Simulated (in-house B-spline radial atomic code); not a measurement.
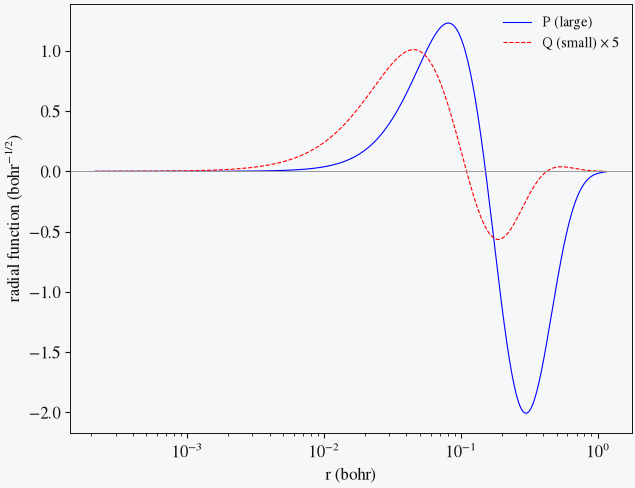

The Pu³⁷⁺ ion in the configuration 2s2 2p6 3s2 3p6 3d10 4s2 4p6 4d10 4f13 (open shells shared over both j by 2j + 1). Theory: Dirac-Hartree-Fock, average of configuration, Fermi nucleus, basis-set limit (computed with an in-house B-spline radial code).

The plot shows the large and small radial components of one occupied spinor.

Which spinor (n, l, j) is it?

It is 4d3/2. The spinor has κ = 2: the large component has l = 2 and 1 radial node (r = 0.152 bohr), the small one has l = 1. The small component carries 0.35 % of the norm; ⟨r⟩ = 0.318 bohr and the eigenvalue is −2107 eV. The nodes of P give n − l − 1 and its extent picks the shell; Q has as many nodes as P for κ < 0 and one more for κ > 0.

Time and hardware: the calculation behind this needed 0.73 s (wall time) on one thread (processor not recorded).
